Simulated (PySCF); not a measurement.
**Atomic calculation for Nb⁸⁺**

Nb⁸⁺, configuration 1s2 2s2 2p6 3s2 3p6 3d10 4s2 4p3, multiplicity 4. Computed at this level: unrestricted TPSS, cc-pVDZ-PP with ECP28, scalar-relativistic core potential (PySCF).

**Input**
```python
from pyscf import gto, scf, dft, mp, cc
import basis_set_exchange as bse
txt = bse.get_basis("cc-pVDZ-PP", elements=["Nb"], fmt="nwchem", header=False)
cut = txt.index("\nECP")
mol = gto.M(atom="Nb 0 0 0", charge=8, spin=3, symmetry="D2h",
            basis=gto.basis.parse(txt[:cut]),
            ecp={"Nb": gto.basis.parse_ecp(txt[cut:])})
mf = dft.UKS(mol, xc="TPSS")
mf.irrep_nelec = {'Ag': (1, 1), 'B1u': (1, 0), 'B2u': (1, 0), 'B3u': (1, 0)}
mf.kernel()
```

The script is an equivalent of what the driver set up; the driver started from orbitals of its own, so the log can be shorter than this script's would be, and it computed the properties (radii, ⟨L²⟩, response) afterwards. It held the occupations shell by shell, which the script's counts by irreducible representation don't always enforce.

The run was one of a batch that the task file lists, launched with:
```bash
OMP_NUM_THREADS=1 python <driver script> TASK.json OUT
```

**Output (extracts)**
```
damping factor = 0
level_shift factor = 0
DIIS = <class 'pyscf.scf.diis.CDIIS'>
diis_start_cycle = 1
diis_space = 10
diis_damp = 0
SCF conv_tol = 1e-09
SCF conv_tol_grad = None
number electrons alpha = 4  beta = 1
XC functionals = TPSS
    J. Tao, J. P. Perdew, V. N. Staroverov, and G. E. Scuseria.,  Phys. Rev. Lett. 91, 146401 (2003)
    J. P. Perdew, J. Tao, V. N. Staroverov, and G. E. Scuseria.,  J. Chem. Phys. 120, 6898 (2004)
    J. Tao, J. P. Perdew, V. N. Staroverov, and G. E. Scuseria.,  Phys. Rev. Lett. 91, 146401 (2003)
    J. P. Perdew, J. Tao, V. N. Staroverov, and G. E. Scuseria.,  J. Chem. Phys. 120, 6898 (2004)
cycle= 1 E= -38.4497698955005  delta_E= -0.000654  |g|= 0.00118  |ddm|= 0.864
cycle= 2 E= -38.4497702383427  delta_E= -3.43e-07  |g|= 2.72e-05  |ddm|= 0.0318
cycle= 3 E= -38.4497702385186  delta_E= -1.76e-10  |g|= 5.26e-07  |ddm|= 0.000362
converged SCF energy = -38.4497702385186  <S^2> = 3.7500434  2S+1 = 4.0000217
```

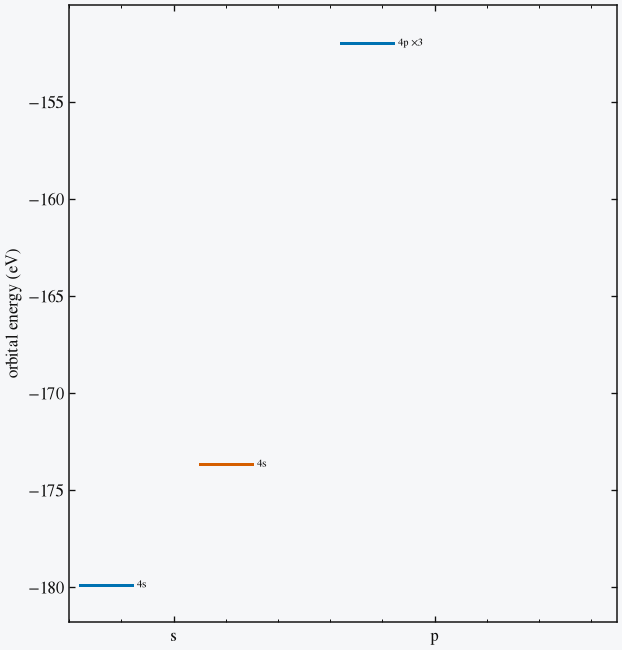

**Figure 1.** Orbital energies of the mean field, from the top down to −179.9 eV, by angular momentum, α spin at the left of each column and β at the right; ×n counts the orbitals under one label. The highest filled orbital is 4p α at −152.0 eV, the lowest empty one p β at −139.8 eV.

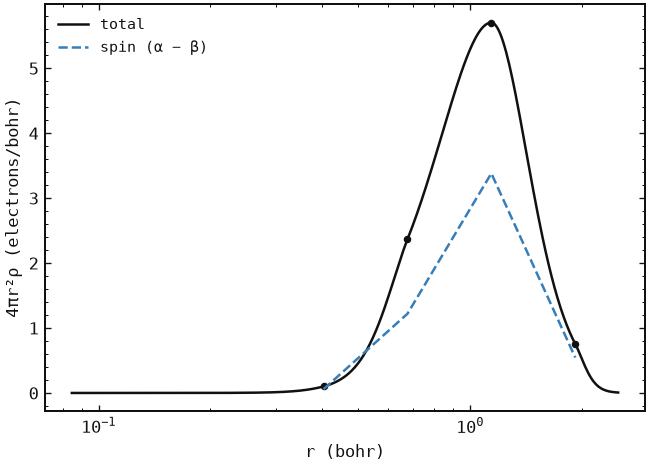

**Figure 2.** Spherically averaged radial density 4πr²ρ of the mean field (valence electrons alone, under a core potential) and its spin part; markers are the stored points, which are sparse, and the line is a monotone interpolation between them. The largest stored value is 5.70 electrons/bohr at r = 1.1 bohr. Root-mean-square radii of the shells: 4s 1.18, 4p 1.27 bohr.

**What the run reported**

| quantity | value |
| --- | --- |
| outcome | converged |
| total energy (valence electrons, under a core potential) | −38.449770 hartree |
| ⟨S²⟩ | 3.750 |
| SCF iterations | 3 |
| hardware | 1 thread of Arm Neoverse N1, 40 GiB of memory available, shared host |

**What is odd here**

The input is odd on purpose: basis of the neutral atom used for a highly charged ion. The program ran to the end. Its numbers are those of this setting; this run alone doesn't show how far the oddity moves them.

Cost: the PySCF run behind this took 0.48 s on one thread of Arm Neoverse N1. The machine was shared, so the time is rough. Work shared with other runs, such as the integrals, isn't counted.
